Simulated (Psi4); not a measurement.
NiCl₂: excited-state calculation

System: NiCl₂, multiplicity 3, SMILES [Cl][Ni][Cl].
Method: TDHF/cc-pVTZ, UHF (Psi4 1.11).

The run did not end well. The atoms were displaced at random from an optimised geometry.

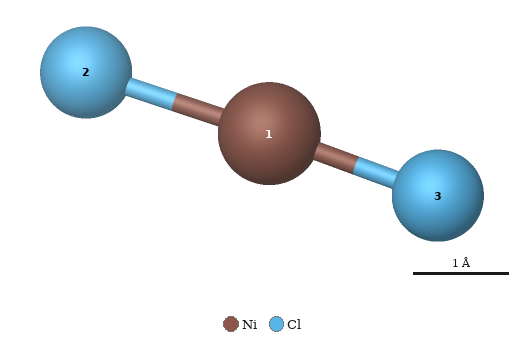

**Figure 1.** The structure as given in the input (ball-and-stick view, seen at an oblique angle; atoms are numbered from 1 in the order of the input). Sticks mark near contacts. Bond lengths as drawn: Cl–Ni 1.90 to 2.06 Å.

The input (job.in)
```python
memory 1600 MB

molecule {
  0 3
  Ni     0.163198     0.076804     0.017011
  Cl     0.061290     0.069650     2.078033
  Cl     0.128981    -0.009722    -1.879603
  units angstrom
  symmetry c1
}

set basis cc-pVTZ
set reference uhf
set save_jk true

from psi4.driver.procrouting.response.scf_response import tdscf_excitations
result, w = energy('scf', return_wfn=True)
states = tdscf_excitations(w, states=5, tda=False)
print_variables()
```

Hardware: 1 thread of Intel Xeon @ 2.50GHz (Skylake/Cascade Lake), 12 GiB of memory available, shared host.

Run as:
```bash
psi4 -i job.in -o job.out -n 1
```

Output
```
Psi4 1.11 release

   => Loading Basis Set <=

    Name: CC-PVTZ
    Role: ORBITAL
    Keyword: BASIS

         ---------------------------------------------------------
                                   SCF
                              UHF Reference
                        1 Threads,   1525 MiB Core
         ---------------------------------------------------------

  ==> Geometry <==

    Molecular point group: c1
    Full point group: Cs

    Geometry (in Angstrom), charge = 0, multiplicity = 3:

       Center              X                  Y                   Z               Mass
    ------------   -----------------  -----------------  -----------------  -----------------
         NI          -0.045173378584    -0.044975420164    -0.000000000000    57.935342410000
         CL           0.041445134369     2.016758155708    -0.000000000000    34.968852682000
         CL           0.033396759355    -1.942244233534     0.000000000000    34.968852682000

  Running in c1 symmetry.

  Rotational constants: A =     78.36513  B =      0.06147  C =      0.06142 [cm^-1]
  Rotational constants: A = 2349327.38273  B =   1842.68629  C =   1841.24212 [MHz]
  Nuclear repulsion =  293.344268388472528

  Charge       = 0
  Multiplicity = 3
  Electrons    = 62
  Nalpha       = 32
  Nbeta        = 30

  ==> Algorithm <==

  SCF Algorithm Type is DF.
  DIIS enabled.
  MOM disabled.
  Fractional occupation disabled.
  Guess Type is SAD.
  Energy threshold   = 1.00e-06
  Density threshold  = 1.00e-06
  Integral threshold = 1.00e-12

  ==> Primary Basis <==

  Basis Set: CC-PVTZ
    Blend: CC-PVTZ
    Number of shells: 44
    Number of basis functions: 136
    Number of Cartesian functions: 162
    Spherical Harmonics?: true
    Max angular momentum: 4

   => Loading Basis Set <=

    Name: (CC-PVTZ AUX)
    Role: JKFIT
    Keyword: DF_BASIS_SCF

  ==> Integral Setup <==

  DFHelper Memory: AOs need 0.077 GiB; user supplied 1.118 GiB.
  SCF_SUBTYPE=INCORE selected. In-core MEM_DF algorithm will be used.
  Using in-core AOs.

  ==> MemDFJK: Density-Fitted J/K Matrices <==

    J tasked:                   Yes
    K tasked:                   Yes
    wK tasked:                   No
    Memory [MiB]:              1144
    Algorithm:                 Core
    Schwarz Cutoff:           1E-12
    Mask sparsity (%):       0.1081
    Fitting Condition:        1E-10

   => Auxiliary Basis Set <=

  Basis Set: (CC-PVTZ AUX)
    Blend: CC-PVTZ-JKFIT + DEF2-UNIVERSAL-JKFIT
    Number of shells: 132
    Number of basis functions: 506
    Number of Cartesian functions: 667
    Spherical Harmonics?: true
    Max angular momentum: 6

  Minimum eigenvalue in the overlap matrix is 3.5106664831E-04.
  Reciprocal condition number of the overlap matrix is 7.8048010114E-05.
    Using symmetric orthogonalization.

  ==> Pre-Iterations <==

  SCF Guess: Superposition of Atomic Densities via on-the-fly atomic UHF (no occupation information).

   -------------------------
    Irrep   Nso     Nmo
   -------------------------
     A        136     136
   -------------------------
    Total     136     136
   -------------------------

  ==> Iterations <==

                           Total Energy        Delta E     RMS |[F,P]|

   @DF-UHF iter SAD: -2423.63275725541916   -2.42363e+03   0.00000e+00
   @DF-UHF iter   1: -2421.47115460682289    2.16160e+00   3.39250e-02 DIIS/ADIIS
   @DF-UHF iter   2: -2392.21647104732847    2.92547e+01   5.72158e-02 DIIS/ADIIS
   @DF-UHF iter   3: -2425.15360253039808   -3.29371e+01   7.41101e-03 DIIS/ADIIS
   @DF-UHF iter   4: -2425.40512535380958   -2.51523e-01   1.10827e-02 DIIS/ADIIS
   @DF-UHF iter   5: -2425.81957730901377   -4.14452e-01   5.40638e-03 DIIS/ADIIS
   @DF-UHF iter   6: -2425.99719166647219   -1.77614e-01   1.17064e-03 DIIS/ADIIS
   @DF-UHF iter   7: -2426.02185724163292   -2.46656e-02   3.82478e-04 DIIS/ADIIS
   @DF-UHF iter   8: -2426.02344510490366   -1.58786e-03   1.53793e-04 DIIS/ADIIS
   @DF-UHF iter   9: -2426.02399001588947   -5.44911e-04   9.50274e-05 DIIS
   @DF-UHF iter  10: -2426.02410286344912   -1.12848e-04   1.98911e-05 DIIS
   @DF-UHF iter  11: -2426.02411717453697   -1.43111e-05   9.42336e-06 DIIS
   @DF-UHF iter  12: -2426.02411885050788   -1.67597e-06   4.26247e-06 DIIS
   @DF-UHF iter  13: -2426.02411906020188   -2.09694e-07   1.85089e-06 DIIS
   @DF-UHF iter  14: -2426.02411914601407   -8.58122e-08   1.32112e-06 DIIS
   @DF-UHF iter  15: -2426.02411921406338   -6.80493e-08   1.05089e-06 DIIS
   @DF-UHF iter  16: -2426.02411932905488   -1.14992e-07   9.33910e-07 DIIS
  Energy and wave function converged.

  ==> Post-Iterations <==

   @Spin Contamination Metric:   1.136756899E-02
   @S^2 Expected:                2.000000000E+00
   @S^2 Observed:                2.011367569E+00
   @S   Expected:                1.000000000E+00
   @S   Observed:                1.000000000E+00

    Orbital Energies [Eh]
    ---------------------

    Alpha Occupied:

       1A   -305.667361     2A   -104.831777     3A   -104.815624
       4A    -38.010896     5A    -33.057946     6A    -33.022679
       7A    -33.022654     8A    -10.561726     9A    -10.542379
      10A     -8.027913    11A     -8.027755    12A     -8.027713
      13A     -8.008522    14A     -8.008508    15A     -8.008268
      16A     -5.045831    17A     -3.518065    18A     -3.430415
      19A     -3.430389    20A     -1.118484    21A     -1.073696
      22A     -0.861194    23A     -0.861091    24A     -0.800003
      25A     -0.763930    26A     -0.763930    27A     -0.524889
      28A     -0.503591    29A     -0.489903    30A     -0.489626
      31A     -0.457812    32A     -0.457770

    Alpha Virtual:

      33A      0.047879    34A      0.078787    35A      0.079491
      36A      0.132810    37A      0.195121    38A      0.217461
      39A      0.219984    40A      0.319892    41A      0.319892
      42A      0.380431    43A      0.402447    44A      0.415958
      45A      0.417064    46A      0.500165    47A      0.500282
      48A      0.518661    49A      0.559459    50A      0.570681
      51A      0.571151    52A      0.649826    53A      0.649829
      54A      0.702565    55A      0.712105    56A      0.712197
      57A      0.741708    58A      0.754378    59A      0.775502
      60A      0.947467    61A      0.948894    62A      0.991278
      63A      0.996371    64A      1.025868    65A      1.175796
      66A      1.412313    67A      1.465714    68A      1.492612
      69A      1.492626    70A      1.523996    71A      1.530030
      72A      1.947754    73A      2.233422    74A      2.233424
      75A      2.277286    76A      2.277324    77A      2.308241
      78A      2.310868    79A      2.335611    80A      2.339663
      81A      2.354778    82A      2.370289    83A      2.370379
      84A      2.394325    85A      2.394325    86A      2.407596
      87A      2.416537    88A      2.418331    89A      2.419128
      90A      2.419128    91A      2.426034    92A      2.426095
      93A      2.572127    94A      2.592881    95A      2.593301
      96A      2.640888    97A      2.641169    98A      2.713162
      99A      2.772811   100A      2.797020   101A      2.864181
     102A      3.353627   103A      3.353656   104A      3.359626
     105A      3.359627   106A      3.552856   107A      3.654399
     108A      3.666966   109A      4.124051   110A      4.248393
     111A      4.249780   112A      4.411241   113A      4.683005
     114A      5.634733   115A      5.863197   116A      6.048429
     117A      6.048430   118A      6.201181   119A      6.204934
     120A      7.085115   121A     12.312769   122A     12.312770
     123A     12.323743   124A     12.323743   125A     12.331516
     126A     12.331794   127A     12.384785   128A     12.392397
     129A     12.392397   130A     12.543618   131A     12.543630
     132A     12.621794   133A     12.621794   134A     12.640049
     135A     12.645204   136A     12.936661

    Beta Occupied:

       1A   -305.665596     2A   -104.830587     3A   -104.814918
       4A    -37.933820     5A    -32.961224     6A    -32.961215
       7A    -32.955361     8A    -10.560529     9A    -10.541666
      10A     -8.027713    11A     -8.024762    12A     -8.024760
      13A     -8.008567    14A     -8.006545    15A     -8.006544
      16A     -4.847953    17A     -3.238669    18A     -3.238626
      19A     -3.190184    20A     -1.109041    21A     -1.067529
      22A     -0.747268    23A     -0.672341    24A     -0.672341
      25A     -0.513526    26A     -0.498923    27A     -0.491245
      28A     -0.490900    29A     -0.463199    30A     -0.463159

    Beta Virtual:

      31A      0.049035    32A      0.079904    33A      0.080566
      34A      0.132470    35A      0.153810    36A      0.153898
      37A      0.200763    38A      0.221140    39A      0.223845
      40A      0.321837    41A      0.321837    42A      0.384613
      43A      0.408990    44A      0.490037    45A      0.491417
      46A      0.502712    47A      0.503285    48A      0.522525
      49A      0.562084    50A      0.571878    51A      0.572353
      52A      0.655687    53A      0.655690    54A      0.710882
      55A      0.718017    56A      0.718120    57A      0.747269
      58A      0.760062    59A      0.781232    60A      0.955044
      61A      0.956350    62A      1.002735    63A      1.010042
      64A      1.032147    65A      1.188674    66A      1.433401
      67A      1.469633    68A      1.514785    69A      1.514786
      70A      1.648329    71A      1.651619    72A      1.965842
      73A      2.238285    74A      2.238287    75A      2.280265
      76A      2.280305    77A      2.309102    78A      2.311444
      79A      2.345222    80A      2.351818    81A      2.362330
      82A      2.373998    83A      2.374187    84A      2.399354
      85A      2.399354    86A      2.410162    87A      2.420292
      88A      2.421778    89A      2.422381    90A      2.422382
      91A      2.428003    92A      2.428097    93A      2.573367
      94A      2.598565    95A      2.598866    96A      2.644949
      97A      2.645294    98A      2.714774    99A      2.790678
     100A      2.814090   101A      2.884870   102A      3.376978
     103A      3.376978   104A      3.475500   105A      3.475508
     106A      3.594601   107A      3.741295   108A      3.748216
     109A      4.161889   110A      4.292178   111A      4.293769
     112A      4.442003   113A      4.747707   114A      5.640825
     115A      5.868543   116A      6.093094   117A      6.093095
     118A      6.386336   119A      6.389728   120A      7.119830
     121A     12.414655   122A     12.414933   123A     12.416224
     124A     12.416224   125A     12.417955   126A     12.417963
     127A     12.427873   128A     12.427873   129A     12.458263
     130A     12.672837   131A     12.672837   132A     12.760938
     133A     12.760974   134A     12.802583   135A     12.807131
     136A     13.053045

    Final Occupation by Irrep:
              A
    DOCC [    30 ]
    SOCC [     2 ]
    NA   [    32 ]
    NB   [    30 ]

  @DF-UHF Final Energy: -2426.02411932905488

   => Energetics <=

    Nuclear Repulsion Energy =            293.3442683884725284
    One-Electron Energy =               -3949.4754456515206584
    Two-Electron Energy =                1230.1070579339925644
    Total Energy =                      -2426.0241193290553383

  UHF NO Occupations:
  HONO-2 :   30  A 1.9987735
  HONO-1 :   31  A 1.0000000
  HONO-0 :   32  A 1.0000000
  LUNO+0 :   33  A 0.0012265
  LUNO+1 :   34  A 0.0012177
  LUNO+2 :   35  A 0.0005838
  LUNO+3 :   36  A 0.0005610

Computation Completed

Properties will be evaluated at   0.000000,   0.000000,   0.000000 [a0]

Properties computed using the SCF density matrix

 Multipole Moments:

 ------------------------------------------------------------------------------------
     Multipole            Electronic (a.u.)      Nuclear  (a.u.)        Total (a.u.)
 ------------------------------------------------------------------------------------

 L = 1.  Multiply by 2.5417464519 to convert [e a0] to [Debye]
 Dipole X            :         -0.1374803            0.0140928           -0.1233875
 Dipole Y            :         -0.3172325            0.0140311           -0.3032015
 Dipole Z            :         -0.0000000            0.0000000           -0.0000000
 Magnitude           :                                                    0.3273463

 ------------------------------------------------------------------------------------

	total time  =         30 seconds =       0.50 minutes

******************************************************************************************
**********                               WARNING                                **********
**********       The names of excited state variables changed between 1.5       **********
**********     and 1.6. For a quick solution, remove the symmetry specifier     **********
**********   from the variable name. For full details, see 'Notes on Psivars'   **********
**********                        in the documentation.                         **********
******************************************************************************************

         ---------------------------------------------------------
                         TDSCF excitation energies
         ---------------------------------------------------------

  ==> Options <==

     Residual threshold  : 1.0000e-04
     Initial guess       : denominators
     Reference           : UHF
     Solver type         : RPA (Hamiltonian)

  ==> Requested Excitations <==

      5 singlet states with A symmetry

  ==> Seeking the lowest 5 singlet states with A symmetry

                        Generalized Hamiltonian Solver

  ==> Options <==

    Max number of iterations        = 60
    Eigenvector tolerance           = 1.0000e-04
    Max number of expansion vectors = 1000

  => Iterations <=
                              Max[D[value]]     Max[|R|]   # vectors
  HamiltonianSolver iter   1:   3.57802e-01  1.76538e-01     20
  HamiltonianSolver iter   2:   4.25844e-02  1.37322e-01     30
  HamiltonianSolver iter   3:   9.29038e-03  9.74176e-02     40
  HamiltonianSolver iter   4:   4.57667e-03  2.41464e-01     50
  HamiltonianSolver iter   5:   2.04195e-01  7.02967e-01     60

RuntimeError: The H2 matrix is not Positive Definite. This means the reference state is not stable.

Printing out the relevant lines from the Psithon --> Python processed input file:
    core.set_global_option("BASIS", "cc-pVTZ")
    core.set_global_option("REFERENCE", "uhf")
    core.set_global_option("SAVE_JK", "true")
    from psi4.driver.procrouting.response.scf_response import tdscf_excitations
    result, w = energy('scf', return_wfn=True)
--> states = tdscf_excitations(w, states=5, tda=False)
    print_variables()

!----------------------------------------------------------------------------------!
!                                                                                  !
!  The H2 matrix is not Positive Definite. This means the reference state is not   !
!     stable.                                                                      !
!                                                                                  !
!----------------------------------------------------------------------------------!

    Psi4 run time: 0:00:40.44
```

Outcome

- outcome: ended with an error
- basis functions: 136
- wall time: 43 s
- peak memory: 0.78 GiB

The run ended with an error: “The H2 matrix is not Positive Definite. This means the reference state is not stable.”
